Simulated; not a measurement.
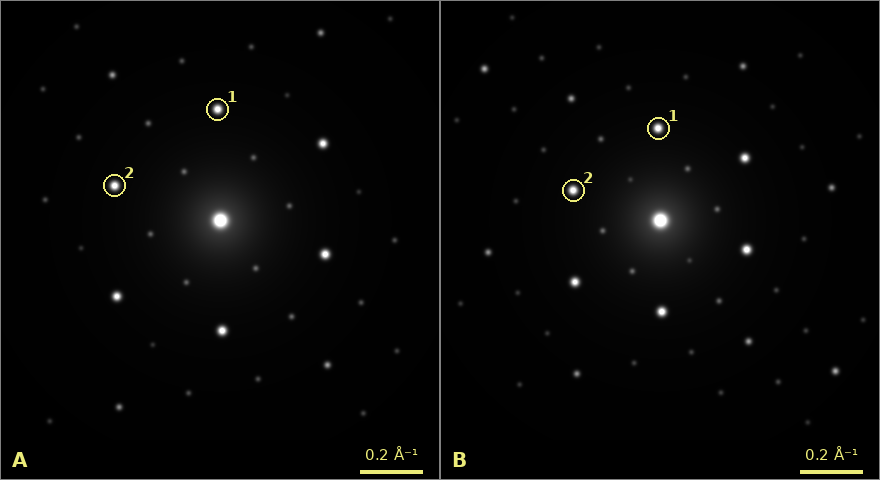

Kinematic electron diffraction patterns (300 kV, B = 0.5 Å², same scale) along [011] of the run's own cell, for the start and the end of one relaxation of Sr2Ca with DFT, PAW plane waves, pbe. k mesh 7×7×4. The start is a generated model structure, and the relaxation ends in the nearest stationary point of its symmetry, not necessarily the ground state. Spot 1 is -2 1 -1 and spot 2 is -1 -1 1 in both.

Start structure:

```yaml
crystal:
  lattice:
    - [5.93177, 0.00000, 0.00000]
    - [-2.96588, 5.13706, 0.00000]
    - [0.00000, 0.00000, 8.26271]
  atoms:
    - { symbol: Ca, position: [0.50000, 0.50000, 0.16670] }
    - { symbol: Ca, position: [0.00000, 0.50000, 0.83337] }
    - { symbol: Ca, position: [0.50000, 0.00000, 0.50003] }
    - { symbol: Sr, position: [0.83820, 0.16180, 0.16670] }
    - { symbol: Sr, position: [0.67640, 0.83820, 0.83337] }
    - { symbol: Sr, position: [0.83820, 0.67640, 0.50003] }
    - { symbol: Sr, position: [0.16180, 0.83820, 0.16670] }
    - { symbol: Sr, position: [0.32360, 0.16180, 0.83337] }
    - { symbol: Sr, position: [0.16180, 0.32360, 0.50003] }
```

Which pattern belongs to the start structure, and which to the relaxed one?

A is the start: its cell gives d(1) = 2.791 Å, d(2) = 2.791 Å and an angle of 70.8°. B is the relaxed structure, with d(1) = 3.369 Å (+20.7 %), d(2) = 3.369 Å (+20.7 %) and 70.0°.

Summarise the relaxation behind the change.

The volume changed by +81.5 % to 50.79 Å³ an atom; with the mean shift removed, the atoms moved by up to 0.08 Å relative to the cell; the space group stayed P6_422 (No. 181); the free energy fell by 910 meV an atom. Relaxed cell: a = 7.121 Å, b = 7.121 Å, c = 10.407 Å, α = 90.00°, β = 90.00°, γ = 120.00°.

The run behind this (9 atoms in its input) took 5 min on 2 threads of Arm Neoverse V1, with a peak memory of 0.86 GiB. Launch command: `dft run input.yaml --threads 2 --pin off --max-ram 2560MiB --backend cpu --events-out ev --progress --plain --runs-dir out`. The host was shared, and the program was a development build.
